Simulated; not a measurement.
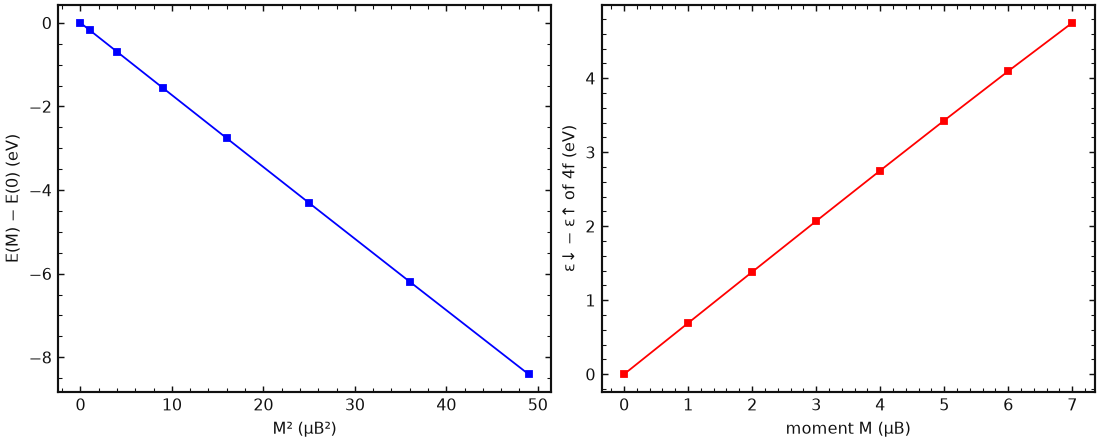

For Eu⁺ in [Xe] 4f7 6s1, the spin moment of the 4f shell is fixed at a series of values. Theory: scalar-relativistic Kohn-Sham, PBE, spin-polarised, spherical densities, finite nucleus (computed with the in-house radial solver). The plot shows the energy and the exchange splitting.

Question: What is the spin-polarisation energy, and which exchange integral follows?

Answer: The energy falls with the moment, to −8.41 eV at M = 7 μB, the largest moment run, in line with Hund's first rule (at fractional spins the functional's fractional-spin error adds to the fall). A fit E = −I M²/4 gives an exchange integral I of about 0.69 eV, and the exchange splitting grows nearly in proportion to M, to 4.75 eV (0.68 eV per μB).

Timing: 8 timed runs behind this took 0.36 to 0.39 s of wall time each (median 0.38 s), on one thread (processor not recorded).
